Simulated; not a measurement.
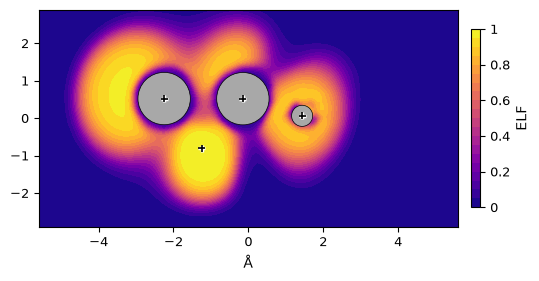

The ELF on a plane through atoms (crosses mark nuclei in the plane; grey discs cover the cores).

These are results of RKS PBE0-D4/def2-TZVPP, not measurements.

Candidates:
A. C₂H₃AlCl₂O₂
B. CH₇BOS
C. ClH₃OSi₂

**Which system is this?**

Candidate C: ClH₃OSi₂ on the plane of atoms Si2, H6 and Si3, which holds O, Si and H. Si–O (1.65 Å): the ELF peaks at about 0.90 between the atoms (a shared but strongly polarised pair). Si–Si (2.10 Å): the ELF reaches about 0.55 near the midpoint.

Time and hardware: 3 timed runs behind this (PBE0-D4/def2-TZVPP; inputs of 7 to 11 atoms) took 3 to 3.9 s of wall time each, on 2 to 8 threads of Arm Neoverse V1. The hosts were shared with other jobs. The program was a development build.
